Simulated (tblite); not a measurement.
# Run report: C₃H₁₀BNO₂Si₂, geometry relaxation (part 1 of 4)

- system: C₃H₁₀BNO₂Si₂
- method: GFN2-xTB geometry optimisation, gas phase (tblite 0.8.0)

It belongs to a series of runs on one base structure; here: H on B replaced by N(SiH3)2.

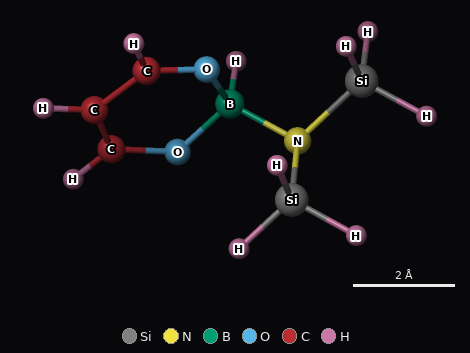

The starting structure (ball-and-stick view, seen at a tilt).

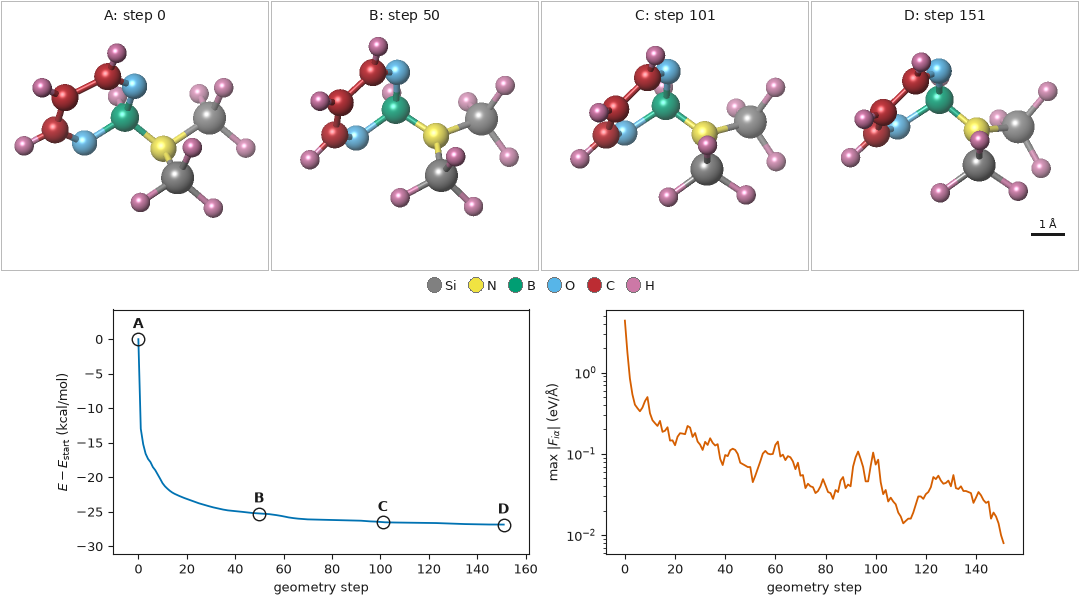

Frames of the relaxation (ball-and-stick view, seen at a tilt) above the curves, on which the letters mark them (steps are counted from 0).

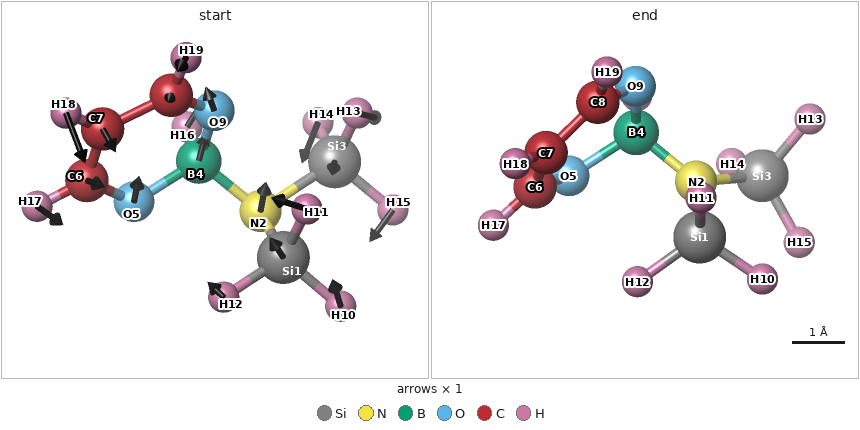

Before (left) and after (right) the relaxation, at one scale (ball-and-stick view, seen at a tilt). The black arrows give the displacements, at true length. The largest move after the best rigid fit is that of H18, 1.06 Å. By element the largest moves are H 1.06 Å, N 0.70 Å, O 0.61 Å, B 0.57 Å, Si 0.54 Å, C 0.54 Å. Distances before and after: O5–C6 1.396 → 1.267 Å, C7–C8 1.474 → 1.388 Å, Si1–N2 1.788 → 1.729 Å, N2–B4 1.553 → 1.494 Å. Among the angles that change: Si1–N2–Si3 108.7° → 122.9°, Si3–N2–B4 109.6° → 118.0°, Si1–N2–B4 110.6° → 119.0°. After 151 geometry steps the energy has fallen by 26.8 kcal/mol. Largest force component: 4.4 eV/Å at the start, 0.008 eV/Å at the end. (Atoms are counted from 1 in the order of the input.)

The input and output of the run follow.

### Input file
```
{"job": {"kind": "relax", "xc": "GFN2-xTB", "basis": "xTB"}, "charge": 0, "multiplicity": 1}
Si    -1.277800     0.262000    -1.615500
N     -1.245300    -0.819500    -0.191600
Si    -2.525600    -0.300300     0.952600
B      0.137400    -0.755600     0.511900
O      1.200100    -1.336200    -0.374300
C      2.474200    -0.772900    -0.463400
C      2.736900     0.416700     0.086100
C      1.657900     1.159300     0.761200
O      0.501200     0.650600     0.920500
H     -2.592500     0.138500    -2.282900
H     -1.089700     1.660300    -1.200200
H     -0.229000    -0.117500    -2.558000
H     -2.317600     1.100300     1.369400
H     -2.527700    -1.160500     2.137400
H     -3.846800    -0.397700     0.289100
H      0.110400    -1.431600     1.520400
H      3.261200    -1.297300    -0.988200
H      3.721500     0.845900     0.009600
H      1.841500     2.164700     1.108400
```

The first line tells a small driver script what to run in tblite; the rest is the geometry in Å.

Command:
```bash
OMP_NUM_THREADS=1 python <driver script> task.json out
```

### The program's output
```
step      E/eV     max force
  0    -743.70615    4.900
  1    -744.26899    1.920
  2    -744.36595    0.964
  3    -744.42557    0.610
  4    -744.45815    0.410
  5    -744.47796    0.390
  6    -744.50929    0.389
  7    -744.52916    0.424
  8    -744.55563    0.530
  9    -744.58267    0.571
 10    -744.61062    0.452
 11    -744.63019    0.294
 12    -744.64500    0.278
 13    -744.65821    0.250
 14    -744.66907    0.261
 15    -744.67753    0.244
 16    -744.68480    0.229
 17    -744.69138    0.226
 18    -744.69780    0.199
 19    -744.70375    0.188
 20    -744.70928    0.204
 21    -744.71501    0.234
 22    -744.72089    0.201
 23    -744.72646    0.243
 24    -744.73172    0.218
 25    -744.73671    0.221
 26    -744.74131    0.211
 27    -744.74567    0.170
 28    -744.75004    0.219
 29    -744.75441    0.206
 30    -744.75868    0.150
 31    -744.76259    0.125
 32    -744.76615    0.163
 33    -744.76961    0.149
 34    -744.77296    0.189
 35    -744.77617    0.167
 36    -744.77908    0.148
 37    -744.78135    0.166
 38    -744.78311    0.130
 39    -744.78464    0.079
 40    -744.78605    0.104
 41    -744.78741    0.124
 42    -744.78903    0.135
 43    -744.79066    0.120
 44    -744.79249    0.128
 45    -744.79458    0.114
 46    -744.79637    0.088
 47    -744.79760    0.082
 48    -744.79864    0.085
 49    -744.79981    0.075
 50    -744.80100    0.077
 51    -744.80191    0.063
 52    -744.80261    0.060
 53    -744.80340    0.067
 54    -744.80477    0.084
 55    -744.80671    0.104
 56    -744.80887    0.111
 57    -744.81099    0.108
 58    -744.81330    0.103
 59    -744.81609    0.129
 60    -744.81941    0.196
 61    -744.82203    0.165
 62    -744.82528    0.118
 63    -744.82775    0.101
 64    -744.82980    0.093
 65    -744.83179    0.112
 66    -744.83327    0.133
 67    -744.83456    0.107
 68    -744.83594    0.082
 69    -744.83708    0.079
 70    -744.83786    0.061
 71    -744.83835    0.066
 72    -744.83874    0.044
 73    -744.83916    0.046
 74    -744.83955    0.041
 75    -744.83987    0.039
 76    -744.84017    0.038
 77    -744.84051    0.038
 78    -744.84093    0.063
 79    -744.84136    0.064
 80    -744.84170    0.051
 81    -744.84192    0.034
 82    -744.84208    0.034
 83    -744.84228    0.033
 84    -744.84254    0.040
 85    -744.84282    0.039
 86    -744.84312    0.054
 87    -744.84343    0.061
 88    -744.84379    0.047
 89    -744.84422    0.058
 90    -744.84471    0.056
 91    -744.84529    0.091
 92    -744.84614    0.128
 93    -744.84737    0.138
 94    -744.84873    0.099
 95    -744.84990    0.083
 96    -744.85063    0.055
 97    -744.85110    0.058
 98    -744.85181    0.075
 99    -744.85293    0.106
100    -744.85407    0.089
101    -744.85549    0.087
102    -744.85619    0.052
103    -744.85668    0.037
104    -744.85692    0.038
105    -744.85731    0.034
106    -744.85752    0.035
107    -744.85769    0.030
108    -744.85785    0.028
109    -744.85803    0.021
110    -744.85817    0.022
111    -744.85828    0.016
112    -744.85835    0.019
113    -744.85843    0.018
114    -744.85852    0.020
115    -744.85866    0.023
116    -744.85885    0.029
117    -744.85909    0.038
118    -744.85933    0.037
119    -744.85954    0.035
120    -744.85975    0.037
121    -744.86004    0.039
122    -744.86041    0.044
123    -744.86089    0.052
124    -744.86147    0.065
125    -744.86213    0.065
126    -744.86282    0.065
127    -744.86355    0.053
128    -744.86431    0.050
129    -744.86498    0.052
130    -744.86542    0.043
131    -744.86564    0.059
132    -744.86602    0.039
133    -744.86641    0.049
134    -744.86687    0.053
135    -744.86732    0.041
136    -744.86765    0.041
137    -744.86801    0.041
138    -744.86831    0.047
139    -744.86862    0.034
140    -744.86888    0.030
141    -744.86916    0.036
142    -744.86945    0.033
143    -744.86974    0.035
144    -744.86997    0.033
145    -744.87011    0.028
146    -744.87019    0.020
147    -744.87025    0.019
148    -744.87029    0.017
149    -744.87034    0.015
150    -744.87037    0.012
151    -744.87039    0.009
```

### Trajectory as extended XYZ (Å, eV, eV/Å), 43 of the 152 frames kept, from step=0 to step=151
```
19
Properties=species:S:1:pos:R:3:forces:R:3 step=0 energy=-743.70615
Si   -1.2778    0.2620   -1.6155   -0.3570  -0.8870   0.4510
N    -1.2453   -0.8195   -0.1916    0.1540   2.1730   0.3420
Si   -2.5256   -0.3003    0.9526    0.3070  -0.4790  -0.5940
B     0.1374   -0.7556    0.5119   -0.7870  -1.4110  -0.0540
O     1.2001   -1.3362   -0.3743    4.1460   1.1230  -0.8590
C     2.4742   -0.7729   -0.4634   -4.3690  -2.2120   0.1690
C     2.7369    0.4167    0.0861   -0.8450   2.5020   1.6250
C     1.6579    1.1593    0.7612    0.1640  -2.3030  -1.2000
O     0.5012    0.6506    0.9205    1.3440   1.2780   0.1580
H    -2.5925    0.1385   -2.2829    0.2790  -0.0190   0.2080
H    -1.0897    1.6603   -1.2002    0.0570   0.1280  -0.1350
H    -0.2290   -0.1175   -2.5580    0.1220  -0.0340   0.0400
H    -2.3176    1.1003    1.3694   -0.0880  -0.0670   0.0620
H    -2.5277   -1.1605    2.1374    0.0990  -0.0040  -0.0920
H    -3.8468   -0.3977    0.2891    0.3690  -0.0220   0.0240
H     0.1104   -1.4316    1.5204    0.0460   0.2710  -0.0940
H     3.2612   -1.2973   -0.9882   -0.4600  -0.3900  -0.1860
H     3.7215    0.8459    0.0096   -0.0790   0.1430   0.0830
H     1.8415    2.1647    1.1084   -0.1030   0.2110   0.0510
19
Properties=species:S:1:pos:R:3:forces:R:3 step=4 energy=-744.45815
Si   -1.2855    0.2445   -1.6083    0.1580   0.2170  -0.1620
N    -1.2184   -0.7122   -0.1615   -0.0210   0.2690   0.0450
Si   -2.5148   -0.3103    0.9400   -0.0340   0.1060   0.1840
B     0.1002   -0.8016    0.5055    0.4040   0.0670  -0.0130
O     1.2785   -1.3426   -0.4031   -0.2880   0.0070   0.1100
C     2.4084   -0.7770   -0.4452   -0.2460  -0.1390   0.0050
C     2.7186    0.4492    0.1163   -0.0640  -0.0230   0.0590
C     1.6812    1.1334    0.7357   -0.0670  -0.0750   0.0210
O     0.5254    0.6755    0.9248   -0.0870  -0.1560   0.0560
H    -2.5810    0.1317   -2.2688   -0.0530  -0.1290   0.0810
H    -1.0874    1.6577   -1.2182    0.0150   0.0390  -0.2190
H    -0.2233   -0.1233   -2.5491    0.0580  -0.0990   0.0870
H    -2.3278    1.0869    1.3731   -0.1240  -0.0280   0.0930
H    -2.5173   -1.1635    2.1261    0.1210  -0.1020  -0.0760
H    -3.8212   -0.4033    0.2836    0.1410  -0.0980  -0.1600
H     0.1181   -1.4306    1.5105    0.0290  -0.1470  -0.0170
H     3.1976   -1.3057   -0.9845   -0.1360  -0.0980  -0.1290
H     3.7028    0.8546    0.0171    0.1120   0.1640   0.0270
H     1.8362    2.1459    1.0988    0.0820   0.2250   0.0060
19
Properties=species:S:1:pos:R:3:forces:R:3 step=7 energy=-744.52916
Si   -1.2703    0.2671   -1.6258   -0.0690  -0.0840   0.0910
N    -1.2004   -0.6258   -0.1404    0.0270  -0.1810  -0.1140
Si   -2.5128   -0.2993    0.9580    0.0730  -0.0270  -0.1010
B     0.1284   -0.8060    0.5026   -0.1930   0.1510   0.1660
O     1.2479   -1.3531   -0.3965    0.0000   0.2760   0.0890
C     2.3795   -0.7806   -0.4385   -0.0560  -0.0280  -0.0390
C     2.7151    0.4434    0.1259   -0.0990  -0.1160  -0.0580
C     1.6746    1.1339    0.7410    0.2060   0.0750   0.0530
O     0.5300    0.6627    0.9369   -0.0030   0.0010   0.2820
H    -2.5821    0.1075   -2.2489    0.0130  -0.0930   0.0400
H    -1.0827    1.6692   -1.2631    0.0590   0.3720  -0.1950
H    -0.2078   -0.1436   -2.5336    0.1510  -0.1130  -0.0500
H    -2.3535    1.0816    1.3931   -0.1260   0.2720   0.2330
H    -2.4924   -1.1837    2.1109    0.0960  -0.1600   0.0490
H    -3.7873   -0.4222    0.2548    0.0280  -0.0880  -0.1360
H     0.1272   -1.4552    1.5008   -0.0180  -0.0810  -0.0450
H     3.1376   -1.3208   -0.9992    0.1000  -0.0820  -0.1720
H     3.6965    0.8766    0.0253   -0.1240  -0.1200  -0.0260
H     1.8428    2.1574    1.0894   -0.0650   0.0260  -0.0670
19
Properties=species:S:1:pos:R:3:forces:R:3 step=11 energy=-744.63019
Si   -1.2465    0.2976   -1.6395    0.1280   0.0630   0.0190
N    -1.1768   -0.5468   -0.1274   -0.1040   0.0010   0.0910
Si   -2.4981   -0.2796    0.9736   -0.0990   0.0670   0.0670
B     0.1245   -0.7726    0.5444   -0.0430  -0.0370   0.0210
O     1.1968   -1.3179   -0.3781    0.0840  -0.0520  -0.1510
C     2.3448   -0.7921   -0.4486    0.0510   0.0830  -0.0590
C     2.6960    0.4226    0.1272    0.0880   0.1000  -0.0620
C     1.6865    1.1343    0.7649   -0.1780  -0.0700   0.0780
O     0.5512    0.6585    1.0312    0.0620   0.1020   0.2380
H    -2.5765    0.0493   -2.2097    0.1660   0.0170   0.0110
H    -1.0638    1.7564   -1.3876   -0.0020  -0.2020  -0.2130
H    -0.1616   -0.1952   -2.5123   -0.1400   0.0800   0.1120
H    -2.4274    1.1178    1.4757   -0.1180  -0.2600   0.0230
H    -2.4316   -1.2418    2.0867    0.0130   0.1500  -0.1830
H    -3.7239   -0.4713    0.1835    0.0900   0.0060   0.0820
H     0.1288   -1.5093    1.4798   -0.1680   0.0730   0.0830
H     3.0641   -1.3527   -1.0546   -0.0090   0.1410   0.0450
H     3.6635    0.8729    0.0244    0.1320  -0.1370  -0.1560
H     1.8403    2.1791    1.0591    0.0450  -0.1240  -0.0460
19
Properties=species:S:1:pos:R:3:forces:R:3 step=14 energy=-744.66907
Si   -1.2265    0.3103   -1.6362   -0.0560  -0.0940   0.0790
N    -1.1771   -0.5159   -0.1119    0.0720   0.1390   0.0490
Si   -2.5031   -0.2664    0.9818   -0.0410  -0.0480  -0.0680
B     0.1115   -0.7652    0.5643    0.1670  -0.0630  -0.0770
O     1.1872   -1.3061   -0.3878   -0.1510   0.0500   0.1090
C     2.3372   -0.7826   -0.4594   -0.1430  -0.0160  -0.0010
C     2.6914    0.4255    0.1198   -0.0780   0.0030  -0.0160
C     1.6848    1.1274    0.7810    0.1160   0.0170   0.0060
O     0.5625    0.6635    1.1014   -0.0090  -0.2550  -0.0570
H    -2.5506    0.0294   -2.1938    0.0720   0.0280  -0.0390
H    -1.0551    1.7697   -1.4653    0.0310  -0.0530  -0.0760
H    -0.1579   -0.2062   -2.4921    0.0430   0.0050  -0.0130
H    -2.4735    1.1035    1.5149   -0.0820  -0.0190   0.0660
H    -2.4063   -1.2474    2.0569   -0.0200  -0.0010   0.0400
H    -3.6916   -0.4898    0.1655   -0.1270   0.0150   0.0040
H     0.1055   -1.5194    1.4824   -0.1180   0.0590   0.0560
H     3.0399   -1.3461   -1.0730    0.1360   0.1050  -0.0380
H     3.6667    0.8518    0.0017    0.0860   0.0240  -0.1060
H     1.8451    2.1731    1.0421    0.1020   0.1040   0.0790
19
Properties=species:S:1:pos:R:3:forces:R:3 step=18 energy=-744.69780
Si   -1.2110    0.3095   -1.6291    0.0680   0.0380  -0.1200
N    -1.1589   -0.4523   -0.0819   -0.0410  -0.0100  -0.0070
Si   -2.5154   -0.2636    0.9806   -0.0480  -0.0020   0.0550
B     0.1234   -0.7678    0.5779   -0.0740   0.0940   0.1320
O     1.1588   -1.2961   -0.3804    0.1250  -0.1300  -0.0230
C     2.3100   -0.7744   -0.4701    0.1030   0.0140  -0.0320
C     2.6848    0.4274    0.1058    0.0800   0.0250  -0.0510
C     1.6976    1.1257    0.8003    0.0550  -0.0070  -0.0090
O     0.5942    0.6314    1.1491    0.1460   0.1340   0.0200
H    -2.5214    0.0127   -2.1896   -0.0820  -0.0250  -0.0800
H    -1.0399    1.7733   -1.5521    0.0310   0.0120   0.0270
H    -0.1422   -0.2188   -2.4750    0.0720  -0.0430  -0.0250
H    -2.5357    1.0869    1.5650   -0.0650  -0.0180   0.0010
H    -2.3872   -1.2574    2.0396   -0.0640  -0.0350   0.0500
H    -3.6893   -0.5050    0.1465   -0.0980   0.0170   0.0150
H     0.0636   -1.5214    1.4928   -0.0080  -0.0400   0.0230
H     3.0250   -1.3176   -1.0942   -0.0870   0.0300  -0.0210
H     3.6688    0.8373   -0.0381   -0.0850   0.0210  -0.0700
H     1.8649    2.1794    1.0455   -0.0280  -0.0760   0.1160
19
Properties=species:S:1:pos:R:3:forces:R:3 step=22 energy=-744.72089
Si   -1.1943    0.3048   -1.6438   -0.0400  -0.0370   0.0420
N    -1.1571   -0.4139   -0.0656   -0.0230   0.0450  -0.0280
Si   -2.5400   -0.2693    0.9833    0.0220  -0.0130  -0.0350
B     0.1206   -0.7507    0.6097   -0.0110  -0.0090  -0.0820
O     1.1677   -1.3121   -0.3656   -0.0310   0.0830   0.1800
C     2.3050   -0.7671   -0.4840   -0.0220  -0.0260   0.0050
C     2.6913    0.4359    0.0794   -0.0350   0.0430  -0.0190
C     1.7306    1.1251    0.8119   -0.0330  -0.0260   0.0380
O     0.6389    0.6234    1.1830   -0.1700  -0.0500   0.0340
H    -2.5113    0.0020   -2.2131    0.0990  -0.0050   0.0040
H    -1.0195    1.7717   -1.5991    0.0210  -0.0210   0.0360
H    -0.1123   -0.2355   -2.4733   -0.0040  -0.0340   0.0270
H    -2.5969    1.0691    1.5982   -0.0360  -0.0280  -0.0370
H    -2.4005   -1.2683    2.0441   -0.0850   0.0090  -0.0510
H    -3.7244   -0.5053    0.1474    0.0710   0.0120   0.0670
H     0.0264   -1.5215    1.5106    0.0730   0.0590  -0.0360
H     3.0165   -1.2874   -1.1219   -0.0130  -0.1300  -0.1320
H     3.6666    0.8384   -0.0970    0.0910   0.1260  -0.0870
H     1.8829    2.1701    1.0883    0.1230   0.0020   0.0750
```

The GFN2-xTB geometry optimisation behind this (19 atoms in its input) needed 4.4 s of wall time on one thread of Intel Xeon at 2.5 GHz, with a peak memory of 0.18 GiB. The host was shared with other jobs.
